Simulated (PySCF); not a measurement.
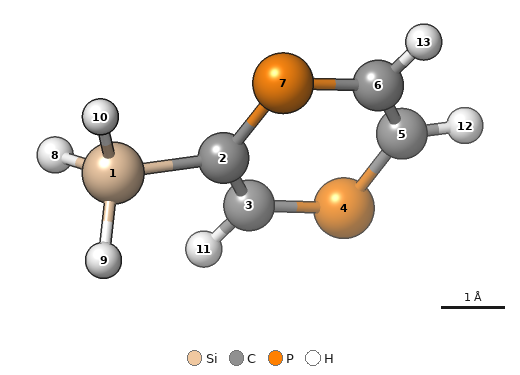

Figure 1. The structure as given in the input (ball-and-stick view, seen at a tilt; atoms are numbered from 1 in the order of the input). Bond lengths as drawn: C–C 1.37 to 1.38 Å, C–H 1.09 Å, C–P 1.74 to 1.75 Å, C–Si 1.90 Å and H–Si 1.46 to 1.47 Å.

**C4H6P2Si: NMR shielding calculation**

The run: NMR shielding calculation of C4H6P2Si, SMILES [SiH3]c1cpccp1. Method and program: GIAO PBE0/pcSseg-1 NMR shielding, non-relativistic, gas phase (PySCF 2.14.0).

The geometry comes from this level: GFN2-xTB. Figures and captions count atoms from 1; the log counts them from 0 in places.

### Log
```
coarse grid: 12936 points
cycle   1  E = -1127.4990569356  dE =  8.808e-01  |g| = 3.171e-01  |ddm| = 3.811e+00
cycle   2  E = -1127.4755232587  dE =  2.353e-02  |g| = 4.250e-01  |ddm| = 7.202e-01
cycle   3  E = -1127.5236516961  dE = -4.813e-02  |g| = 6.026e-02  |ddm| = 5.537e-01
cycle   4  E = -1127.5243756527  dE = -7.240e-04  |g| = 3.439e-02  |ddm| = 1.213e-01
cycle   5  E = -1127.5247019710  dE = -3.263e-04  |g| = 1.206e-02  |ddm| = 5.096e-02
cycle   6  E = -1127.5247473640  dE = -4.539e-05  |g| = 2.277e-03  |ddm| = 1.668e-02
cycle   7  E = -1127.5247485874  dE = -1.223e-06  |g| = 4.531e-04  |ddm| = 3.459e-03
final grid: 112848 points
cycle   8  E = -1127.5675094602  dE = -1.359e-05  |g| = 8.309e-03  |ddm| = 2.310e-02
cycle   9  E = -1127.5674801568  dE =  2.930e-05  |g| = 1.324e-02  |ddm| = 2.264e-02
cycle  10  E = -1127.5675281149  dE = -4.796e-05  |g| = 5.803e-04  |ddm| = 1.581e-02
cycle  11  E = -1127.5675281457  dE = -3.086e-08  |g| = 4.621e-04  |ddm| = 1.270e-03
cycle  12  E = -1127.5675282141  dE = -6.838e-08  |g| = 6.102e-05  |ddm| = 5.839e-04
cycle  13  E = -1127.5675282149  dE = -7.963e-10  |g| = 3.229e-05  |ddm| = 1.282e-04
cycle  14  E = -1127.5675282153  dE = -3.579e-10  |g| = 8.801e-06  |ddm| = 5.888e-05
```

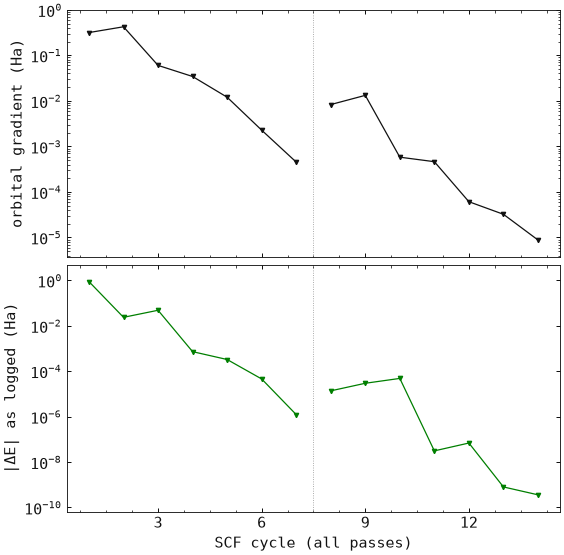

Figure 2. Convergence of the self-consistent field: orbital gradient and size of the energy change against the SCF cycle. The dotted line marks the change from a coarse to the final integration grid. The first 7 cycles use a coarse grid, the final grid takes over at cycle 8, and the field converges after 14 cycles in all.

```
converged SCF energy = -1127.5675282153

GIAO shielding tensors (ppm)
atom      isotropic    diamagn.    paramagn.     s11        s22        s33       span
  0 Si     414.207     880.343    -466.137    367.612    412.251    462.758     95.146
  1 C       12.439     266.007    -253.568   -149.094    -18.219    204.630    353.725
  2 C       12.331     259.692    -247.362   -163.509     18.921    181.580    345.089
  3 P       75.529     967.305    -891.777   -266.300    -52.810    545.696    811.996
  4 C       21.245     261.479    -240.234   -150.300     24.408    189.627    339.928
  5 C       20.563     262.500    -241.937   -151.339     27.240    185.788    337.126
  6 P       38.204     968.700    -930.496   -320.394    -83.862    518.867    839.262
  7 H       26.871      28.686      -1.815     23.421     25.484     31.709      8.289
  8 H       26.870      28.687      -1.817     23.398     25.505     31.706      8.308
  9 H       26.925      28.615      -1.691     22.875     26.562     31.337      8.462
 10 H       21.537      32.378     -10.841     17.863     18.152     28.595     10.732
 11 H       21.965      29.084      -7.119     19.550     19.561     26.785      7.235
 12 H       21.965      30.057      -8.092     19.389     19.533     26.973      7.584
```

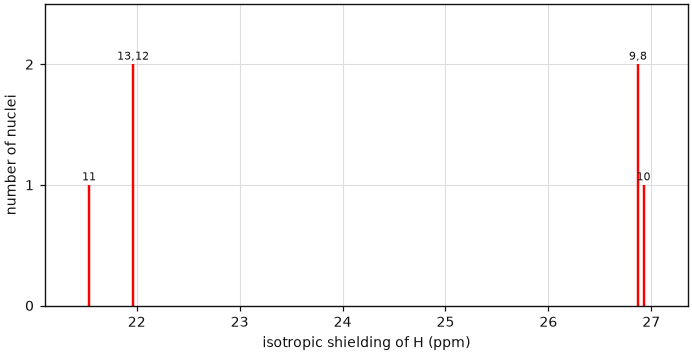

Figure 3. Isotropic shieldings of the hydrogen nuclei in this fixed geometry, labelled by atom number; shielding grows to the right, so chemical shift grows to the left. The least shielded is H11 (21.5 ppm), the most shielded H10 (26.9 ppm).

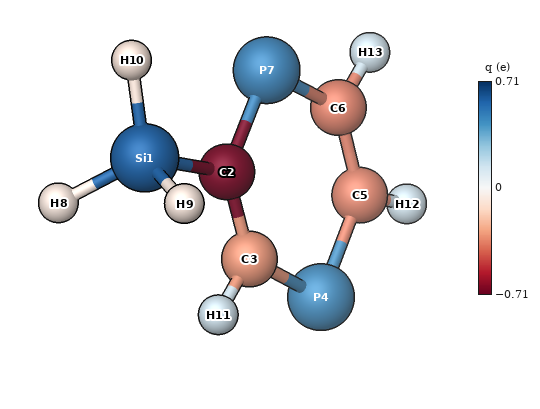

Figure 4. Mulliken charges, as the colour of each atom (ball-and-stick view, seen at a tilt; atoms are numbered from 1 in the order of the input; Mulliken charges depend strongly on the basis). By element: Si +0.58, C −0.68 to −0.32, P +0.46 to +0.49 and H −0.08 to +0.15 e.

This output came from the following input.

### The input
```
{"job": {"kind": "nmr", "xc": "PBE0", "basis": "pcSseg-1"}, "charge": 0, "multiplicity": 1}
Si     2.461961    -0.331084     0.066232
C      0.578364    -0.082656     0.016952
C      0.094109     1.173984    -0.263706
P     -1.538823     1.758421    -0.390720
C     -2.472722     0.328051    -0.067535
C     -2.020895    -0.934640     0.212685
P     -0.384053    -1.508897     0.337104
H      3.006398     0.031715    -1.245360
H      3.018196     0.569979     1.080032
H      2.734213    -1.730303     0.387369
H      0.836089     1.950282    -0.439400
H     -3.548183     0.479483    -0.097501
H     -2.769042    -1.703849     0.386120
```

The first line tells a small driver script what to run in PySCF; the rest is the geometry in Å.

Launched with:
```bash
OMP_NUM_THREADS=1 python <driver script> task.json out
```

### Results in brief

- outcome: converged
- total energy: −1127.567528 hartree
- HOMO: −7.15 eV
- LUMO: −2.48 eV
- dipole moment: 0.28 D
- isotropic shielding, Si: 414.2 ppm
- isotropic shielding, C: 12.3 to 21.2 ppm
- isotropic shielding, P: 38.2 to 75.5 ppm
- isotropic shielding, H: 21.5 to 26.9 ppm
- hardware: 1 CPU thread, shared host
- wall time: 22 s
- peak memory: 0.84 GiB

Hardware used: one thread of Arm Neoverse V2. The machine was shared with other jobs.
